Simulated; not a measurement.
Single-point calculation of BH3S

BH3S, computed with SVWN5/def2-SVP, RKS.

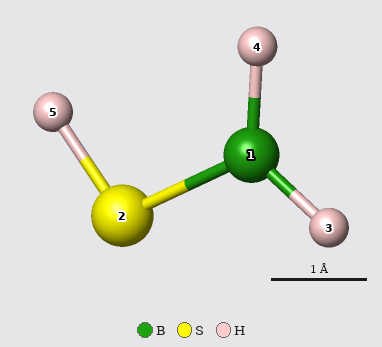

*The input geometry (ball-and-stick view, seen at a tilt; atoms are numbered from 1 in the order of the input).*

Input file
```yaml
crystal:
  periodic: [false, false, false]
  atoms:
    - {symbol: B, position_ang: [0.637280, -0.181500, 1.469180]}
    - {symbol: S, position_ang: [-0.060530, -0.771990, -0.018540]}
    - {symbol: H, position_ang: [0.045860, 0.654260, 2.025070]}
    - {symbol: H, position_ang: [1.634570, -0.635320, 1.863850]}
    - {symbol: H, position_ang: [0.833900, -1.677360, -0.397020]}
basis:
  gaussian:
    orbitals: def2-SVP
hamiltonian:
  xc: {name: SVWN5}
```

Run on 1 thread of Intel Xeon @ 2.50GHz (Skylake/Cascade Lake), 189 GiB of memory available, shared host.

Command:
```bash
dft run molecule.yaml --threads 1 --pin off --max-ram 2610MiB --events-out events.jsonl --progress --plain --runs-dir runs
```

Output
```
Functional definition: SVWN5
  name "SVWN5"
  exchange = slater_x
  correlation = vwn5_c
533 factors; their error is unknown
mean field evaluation 1: about -11507.6223 eV, gradient 3.0e1 eV
mean field evaluation 2: about -11504.3220 eV, gradient 4.2e1 eV
mean field evaluation 4: about -11510.8552 eV, gradient 1.9e0 eV
mean field evaluation 8: about -11510.8414 eV, gradient 1.9e-2 eV
mean field -11510.84143347 eV, -423.0156203516 hartree, gradient 5.6e-5 eV, S^2 0.000000; 0 other end points of the search recorded, 0 dependent functions left out
reference -11510.84145826 eV, -423.0156212625 hartree; 12, 12 occupied and 35, 35 virtual orbitals, 533 factors
Total energy: -11510.84145826 eV, -423.0156212625 hartree
```

Results in brief

```csv
quantity,value
outcome,converged
total energy,−423.015621 hartree
basis functions,47
SCF solution under orbital rotations,stable
wall time,1.5 s
peak memory,0.083 GiB
```
